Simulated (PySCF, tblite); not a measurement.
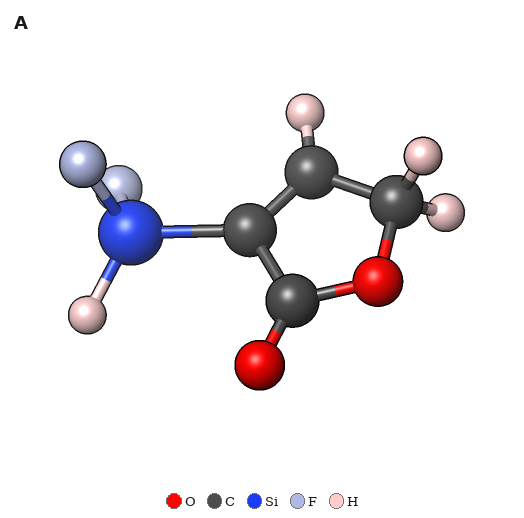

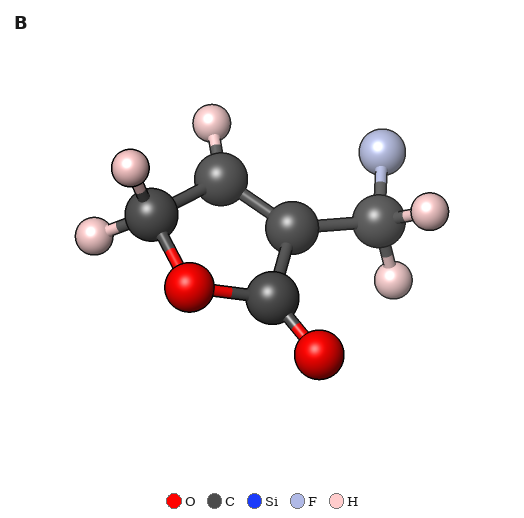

Two related species, optimised with GFN2-xTB; properties computed with PySCF 2.14.0. Both: charge 0, singlet.

**Identify both.**

A is C4H4F2O2Si (O=C1OCC=C1[SiH](F)F), B is C5H5FO2 (O=C1OCC=C1CF).

Compare them. With PBE0/pcSseg-1: dipole moment (D), HOMO–LUMO gap (eV), HOMO energy (Kohn–Sham orbital) (eV).

```json
{"quantity": "dipole moment (D)", "A": "4.11", "B": "3.53"}
{"quantity": "HOMO–LUMO gap (eV)", "A": "6.27", "B": "6.83"}
{"quantity": "HOMO energy (Kohn–Sham orbital) (eV)", "A": "−8.39", "B": "−8.24"}
```

Each is one conformer, and GFN2-xTB frequency runs at these geometries show minima.

The geometry is semi-empirical. Around Si such bond lengths and angles can be off by a tenth of an ångström or more and by several degrees, and values that hang on the shape move with them.

Timing: 4 timed runs behind this (inputs of 13 atoms) took 0.31 to 30 s of wall time each, on one thread of Arm Neoverse V1. The hosts were shared with other jobs, which can slow a run.
